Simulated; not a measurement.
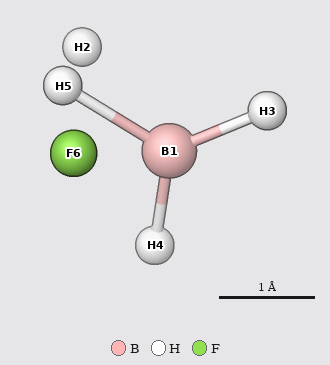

Fig. 1: The input geometry (ball-and-stick view, seen at a tilt; atoms are numbered from 1 in the order of the input). Bond lengths as drawn: B–H 1.16 to 1.37 Å.

## BH$_{4}$F: geometry relaxation

- system: BH$_{4}$F
- method: RKS PBE0/cc-pVDZ

The input holds or restrains some coordinates. It belongs to a series of runs on one base structure; here: pulled along the bonds that form and break, towards end B. Figures and captions count atoms from 1; the log counts them from 0 in places.

What the program printed:
```
The last accepted step is kept in [file] (removed where the run ends without a failure and the disk answers)
Engine: dft, aarch64-unknown-linux-gnu
Functional definition: PBE0
  parameter a = 0.25
  parameter kappa = 0.804
  parameter beta = 0.06672455060314922
  exchange = (1 - a)*pbe_x(kappa = kappa, mu = beta*pi^2/3) + a*exact_x
  correlation = pbe_c(beta = beta)
501 factors; integrals over basis functions are off by at most 3.5e-4 eV
mean field evaluation 1: about -3451.9494 eV, gradient 2.1e1 eV
mean field evaluation 2: about -3451.4956 eV, gradient 2.9e1 eV
mean field evaluation 4: about -3452.8617 eV, gradient 6.1e-1 eV
mean field evaluation 8: about -3452.8608 eV, gradient 1.5e-3 eV
mean field -3452.86080322 eV, -126.8902940853 hartree, gradient 2.0e-5 eV, S^2 0.000000; 0 other end points of the search recorded, 0 dependent functions left out
the calculation of the forces begins
reference -3452.86082161 eV, -126.8902947609 hartree; 9, 9 occupied and 39, 39 virtual orbitals, 501 factors
relax step   1: F+E_penalty+E_count = -3452.86080322 eV  Δ(F+E_penalty+E_count) = +0.000e0 eV  max|allowed force component| = 1.284e0 eV/Å  E_restraint = 30.42201920 eV  max|allowed force component, restraints' pulls added| = 3.975e1 eV/Å  Δτ_max = 0.0000 Å  (20 SCF iters, accepted)
  distance B 0 - F 5 = 1.6787 Å
  distance H 4 - H 1 = 0.9836 Å
  distance B 0 - H 1 = 1.5117 Å
  distance H 4 - F 5 = 1.2087 Å
these checks for a lower state are left out or cut short: starts, cluster_reference, orbital_swaps, neighbouring_geometries, increment
501 factors; integrals over basis functions are off by at most 4.7e-4 eV
mean field evaluation 16: about -3453.1210 eV, gradient 3.1e-2 eV
mean field -3453.12101014 eV, -126.8998565130 hartree, gradient 3.5e-5 eV, S^2 0.000000; 0 other end points of the search recorded, 0 dependent functions left out
[... from here on the field's lines of each further geometry are left out, up to the last ...]
relax step   2: F+E_penalty+E_count = -3453.12101014 eV  Δ(F+E_penalty+E_count) = -2.602e-1 eV  max|allowed force component| = 2.850e0 eV/Å  E_restraint = 14.18469796 eV  max|allowed force component, restraints' pulls added| = 2.703e1 eV/Å  Δτ_max = 0.1950 Å  (26 SCF iters, accepted)
relax step   3: F+E_penalty+E_count = -3453.71307232 eV  Δ(F+E_penalty+E_count) = -5.921e-1 eV  max|allowed force component| = 2.765e0 eV/Å  E_restraint = 4.31008235 eV  max|allowed force component, restraints' pulls added| = 1.225e1 eV/Å  Δτ_max = 0.1948 Å  (26 SCF iters, accepted)
relax step   4: F+E_penalty+E_count = -3454.23384319 eV  Δ(F+E_penalty+E_count) = -5.208e-1 eV  max|allowed force component| = 3.416e0 eV/Å  E_restraint = 0.19970569 eV  max|allowed force component, restraints' pulls added| = 2.613e0 eV/Å  Δτ_max = 0.1946 Å  (26 SCF iters, accepted)
relax step   5: F+E_penalty+E_count = -3454.25117033 eV  Δ(F+E_penalty+E_count) = -1.733e-2 eV  max|allowed force component| = 2.461e0 eV/Å  E_restraint = 0.16765912 eV  max|allowed force component, restraints' pulls added| = 9.300e-1 eV/Å  Δτ_max = 0.1966 Å  (22 SCF iters, accepted)
relax step   6: F+E_penalty+E_count = -3454.32343901 eV  Δ(F+E_penalty+E_count) = -7.227e-2 eV  max|allowed force component| = 2.691e0 eV/Å  E_restraint = 0.11353832 eV  max|allowed force component, restraints' pulls added| = 5.558e-1 eV/Å  Δτ_max = 0.1711 Å  (26 SCF iters, accepted)
relax step   7: F+E_penalty+E_count = -3454.39004177 eV  Δ(F+E_penalty+E_count) = -6.660e-2 eV  max|allowed force component| = 1.382e0 eV/Å  E_restraint = 0.19490671 eV  max|allowed force component, restraints' pulls added| = 2.128e0 eV/Å  Δτ_max = 0.1952 Å  (23 SCF iters, rejected (line search))
relax step   8: F+E_penalty+E_count = -3454.36107975 eV  Δ(F+E_penalty+E_count) = -3.764e-2 eV  max|allowed force component| = 2.509e0 eV/Å  E_restraint = 0.12788572 eV  max|allowed force component, restraints' pulls added| = 1.246e-1 eV/Å  Δτ_max = 0.0976 Å  (21 SCF iters, accepted)
relax step   9: F+E_penalty+E_count = -3454.38254533 eV  Δ(F+E_penalty+E_count) = -2.147e-2 eV  max|allowed force component| = 2.060e0 eV/Å  E_restraint = 0.15636848 eV  max|allowed force component, restraints' pulls added| = 7.380e-1 eV/Å  Δτ_max = 0.0991 Å  (21 SCF iters, rejected (line search))
relax step  10: F+E_penalty+E_count = -3454.36716982 eV  Δ(F+E_penalty+E_count) = -6.090e-3 eV  max|allowed force component| = 2.113e0 eV/Å  E_restraint = 0.14449723 eV  max|allowed force component, restraints' pulls added| = 6.663e-1 eV/Å  Δτ_max = 0.0444 Å  (22 SCF iters, rejected (line search))
the calculation of the forces begins
reference -3454.36636786 eV, -126.9456225651 hartree; 9, 9 occupied and 39, 39 virtual orbitals, 501 factors
relax step  11: F+E_penalty+E_count = -3454.36634836 eV  Δ(F+E_penalty+E_count) = -5.269e-3 eV  max|allowed force component| = 2.483e0 eV/Å  E_restraint = 0.13005946 eV  max|allowed force component, restraints' pulls added| = 2.803e-2 eV/Å  Δτ_max = 0.0216 Å  (22 SCF iters, accepted)
```

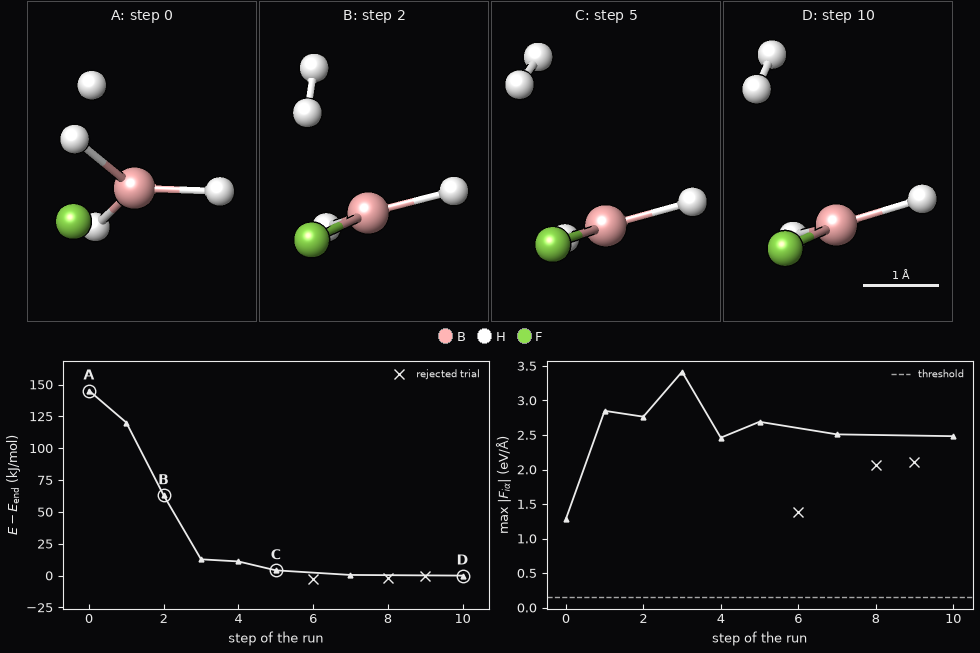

Fig. 2: Frames of the restrained relaxation (ball-and-stick view, seen at a tilt) above the curves, on which the letters mark them (the first geometry is step 0 here and step 1 in the log).

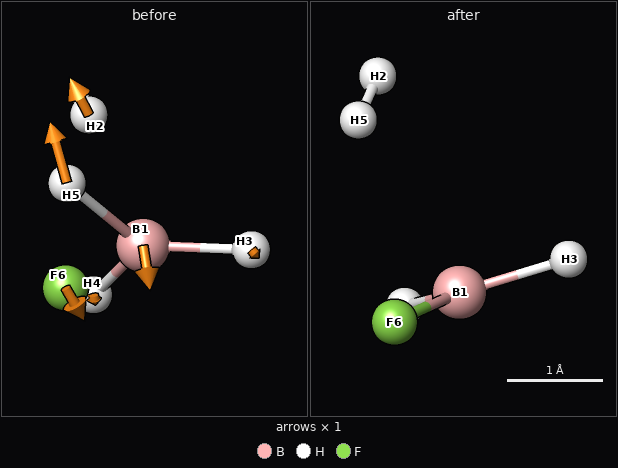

Fig. 3: Before (left) and after (right) the restrained relaxation, at one scale (ball-and-stick view, seen at a tilt). The orange arrows give the displacements, at true length. After 10 geometry steps the energy has fallen by 145.3 kJ/mol. The largest force component goes from 1.3 to 2.5 eV/Å. The line search rejected the trial steps at points 6, 8, 9 (counted from 0) and went back. The largest move after the best rigid fit is that of H5, 0.69 Å. Largest moves by element: H 0.69 Å, B 0.51 Å, F 0.45 Å. Among the contacts that change: B1–H5 1.368 → 2.252 Å, B1–F6 1.679 → 1.370 Å, H2–H5 0.984 → 0.704 Å, B1–H3 1.163 → 1.206 Å. New bonds form: H2–H5 (0.98 → 0.70 Å). Bonds break: B1–H5 (1.37 → 2.25 Å). (Atoms are counted from 1 in the order of the input.)

```
  distance B 0 - F 5 = 1.3702 Å
  distance H 4 - H 1 = 0.7036 Å
  distance B 0 - H 1 = 2.4532 Å
  distance H 4 - F 5 = 2.1892 Å
501 factors; integrals over basis functions are off by at most 4.4e-4 eV
mean field -3454.36634836 eV, -126.9456218487 hartree, gradient 1.4e-5 eV, S^2 0.000000; 1 other end points of the search recorded, 0 dependent functions left out
the calculation of the forces begins
reference -3454.36636786 eV, -126.9456225651 hartree; 9, 9 occupied and 39, 39 virtual orbitals, 501 factors
Total energy: -3454.36636786 eV, -126.9456225651 hartree
Atom 0 at    -0.557748    -0.382358    -0.382862 Å, force     0.635768    -0.901953     0.469340 eV/Å
Atom 1 at     0.987027     1.215939     0.655061 Å, force    -0.466362     2.482885    -0.441278 eV/Å
Atom 2 at    -0.264226    -0.038900    -1.501450 Å, force     0.026513    -0.007510     0.015479 eV/Å
Atom 3 at    -1.505081     0.022614     0.243132 Å, force     0.005423     0.002906     0.028033 eV/Å
Atom 4 at     1.130347     0.539885     0.787286 Å, force     0.604408    -2.185495     0.528804 eV/Å
Atom 5 at     0.209681    -1.357081     0.198834 Å, force    -0.805750     0.609168    -0.600378 eV/Å
Dipole moment:    -0.060237     0.153422    -0.048397 e Å
```

Trajectory as extended XYZ (Å, eV, eV/Å), 11 frames, from step=1 to step=11:
```
6
Properties=species:S:1:pos:R:3:forces:R:3 step=1 energy=-3452.86080
B    -0.3532    0.0793   -0.2542    1.2841  -0.7452   0.9090
H     0.6673    0.9555    0.4359   -1.1461  -0.7358  -0.7698
H    -0.1948    0.0583   -1.4066    0.2838   0.3218  -0.9126
H    -1.3887    0.1209    0.2736   -0.7673   0.3704   0.5584
H     0.7544   -0.0184    0.5429    1.0377   0.5750   0.6991
F     0.5150   -1.1955    0.4084   -0.6922   0.2137  -0.4841
6
Properties=species:S:1:pos:R:3:forces:R:3 step=2 energy=-3453.12101
B    -0.4169   -0.0780   -0.2936    2.3301  -2.8502   1.7345
H     0.7930    1.0042    0.5238   -0.6522  -0.2759  -0.4414
H    -0.1945    0.0585   -1.4256    0.3284   0.3527  -0.9132
H    -1.4066    0.1219    0.2801   -0.7489   0.4026   0.5990
H     0.7753    0.1753    0.5507    0.7294   1.1215   0.4664
F     0.4498   -1.2817    0.3646   -1.9870   1.2494  -1.4453
6
Properties=species:S:1:pos:R:3:forces:R:3 step=3 energy=-3453.71307
B    -0.4609   -0.2480   -0.3188    2.0371  -2.7653   1.5331
H     0.8762    1.0707    0.5810   -0.0233   2.5871  -0.1376
H    -0.1881    0.0631   -1.4334    0.1721  -0.0461  -0.2971
H    -1.4117    0.1270    0.2885   -0.2233  -0.0328   0.2652
H     0.8277    0.3604    0.5811    0.3780  -1.8811   0.3653
F     0.3569   -1.3731    0.3016   -2.3406   2.1381  -1.7290
6
Properties=species:S:1:pos:R:3:forces:R:3 step=4 energy=-3454.23384
B    -0.5079   -0.4188   -0.3463    0.5740   0.1685   0.3933
H     0.9530    1.2002    0.6316    0.1035   3.4155  -0.0876
H    -0.1846    0.0402   -1.4222   -0.0276  -0.4459  -0.0317
H    -1.4003    0.1033    0.2892   -0.0534  -0.4489   0.0085
H     0.9286    0.5133    0.6468    0.1928  -3.0682   0.2863
F     0.2113   -1.4381    0.2009   -0.7894   0.3791  -0.5688
6
Properties=species:S:1:pos:R:3:forces:R:3 step=5 energy=-3454.25117
B    -0.4995   -0.3290   -0.3437   -0.2915  -2.0099  -0.1346
H     1.0557    1.2539    0.7062   -0.1728   2.4612  -0.2110
H    -0.3141   -0.0723   -1.4879    0.5926   0.4774  -0.3507
H    -1.5093   -0.0106    0.1931   -0.1218   0.5149   0.6512
H     1.0886    0.5507    0.7547    0.2558  -2.2784   0.2632
F     0.1785   -1.3925    0.1775   -0.2623   0.8347  -0.2180
6
Properties=species:S:1:pos:R:3:forces:R:3 step=6 energy=-3454.32344
B    -0.5801   -0.3859   -0.3976    0.7088  -0.9157   0.4432
H     0.9901    1.1814    0.6642   -0.8641   2.6912  -0.6891
H    -0.3267   -0.0569   -1.5309    0.1544  -0.0610   0.0294
H    -1.5529    0.0044    0.1931    0.0007  -0.0247   0.1830
H     1.2297    0.5542    0.8513    1.0002  -2.3241   0.7727
F     0.2399   -1.2971    0.2199   -1.0001   0.6342  -0.7392
6
Properties=species:S:1:pos:R:3:forces:R:3 step=7 energy=-3454.39004 accepted=F
B    -0.5210   -0.3680   -0.3591    0.1921  -1.2038   0.3357
H     1.0026    1.2447    0.6670   -0.1447   1.3817  -0.1575
H    -0.2606   -0.0330   -1.4874    0.2060   0.0523   0.0434
H    -1.4943    0.0316    0.2421    0.2291   0.0054   0.1053
H     1.0699    0.5233    0.7435    0.2782  -1.1358   0.2435
F     0.2034   -1.3984    0.1939   -0.7606   0.9002  -0.5704
6
Properties=species:S:1:pos:R:3:forces:R:3 step=8 energy=-3454.36108
B    -0.5626   -0.3844   -0.3867    0.7031  -0.9245   0.5460
H     0.9854    1.2095    0.6535   -0.5308   2.5093  -0.4930
H    -0.2766   -0.0407   -1.5008    0.0832   0.0073  -0.1246
H    -1.5089    0.0203    0.2315   -0.0904   0.0194   0.1134
H     1.1476    0.5417    0.8002    0.6677  -2.1980   0.5791
F     0.2152   -1.3462    0.2023   -0.8327   0.5865  -0.6208
6
Properties=species:S:1:pos:R:3:forces:R:3 step=9 energy=-3454.38254 accepted=F
B    -0.5326   -0.3718   -0.3647    0.3942  -1.0723   0.2238
H     1.0030    1.2411    0.6603   -0.1882   2.0604  -0.2552
H    -0.2387   -0.0326   -1.4932    0.0147   0.0192   0.2303
H    -1.4862    0.0271    0.2649    0.1443   0.0476  -0.0171
H     1.0644    0.5358    0.7466    0.3291  -1.8198   0.3476
F     0.1900   -1.3995    0.1862   -0.6940   0.7649  -0.5295
6
Properties=species:S:1:pos:R:3:forces:R:3 step=10 energy=-3454.36717 accepted=F
B    -0.5607   -0.3902   -0.3838    0.7289  -0.6213   0.4510
H     0.9742    1.2191    0.6452   -0.3761   2.1128  -0.3629
H    -0.2352   -0.0277   -1.5101   -0.2074  -0.1795   0.4276
H    -1.5016    0.0335    0.2724    0.2542  -0.1670  -0.2822
H     1.1150    0.5344    0.7769    0.5241  -1.8146   0.4576
F     0.2083   -1.3690    0.1994   -0.9236   0.6696  -0.6911
6
Properties=species:S:1:pos:R:3:forces:R:3 step=11 energy=-3454.36635
B    -0.5577   -0.3824   -0.3829    0.6358  -0.9020   0.4693
H     0.9870    1.2159    0.6551   -0.4664   2.4829  -0.4413
H    -0.2642   -0.0389   -1.5014    0.0265  -0.0075   0.0155
H    -1.5051    0.0226    0.2431    0.0054   0.0029   0.0280
H     1.1303    0.5399    0.7873    0.6044  -2.1855   0.5288
F     0.2097   -1.3571    0.1988   -0.8057   0.6092  -0.6004
```

This output came from the following input.

Input file:
```yaml
crystal:
  periodic: [false, false, false]
  atoms:
    - { symbol: B, position_ang: [-0.3532, 0.0793, -0.2542] }
    - { symbol: H, position_ang: [0.6673, 0.9555, 0.4359] }
    - { symbol: H, position_ang: [-0.1948, 0.0583, -1.4066] }
    - { symbol: H, position_ang: [-1.3887, 0.1209, 0.2736] }
    - { symbol: H, position_ang: [0.7544, -0.0184, 0.5429] }
    - { symbol: F, position_ang: [0.515, -1.1955, 0.4084] }
basis:
  gaussian: { orbitals: cc-pVDZ }
hamiltonian:
  xc: pbe0
relax:
  f_tol: 0.15
  max_steps: 25
  restrain:
    - { distance: [0, 5], at: 1.41, k: 30.0 }
    - { distance: [4, 1], at: 0.62, k: 30.0 }
    - { distance: [0, 1], at: 2.45, k: 30.0 }
    - { distance: [4, 5], at: 2.18, k: 30.0 }
```

Launched with:
```bash
dft run input.yaml --threads 1 --pin off --max-ram 2048MiB --backend cpu --events-out ev --progress --plain --runs-dir out
```

Results in brief:

| quantity | value |
| --- | --- |
| outcome | converged under the restraints of the input |
| total energy | −3454.3664 eV |
| mean-field energy | −3454.3664 eV |
| largest force (length of the vector) at the end, held atoms and coordinates included | 2.565 eV/Å |
| hardware | 1 thread of Arm Neoverse V1, 24 GiB of memory available, shared host |
| wall time | 10 s |
| peak memory | 0.1 GiB |
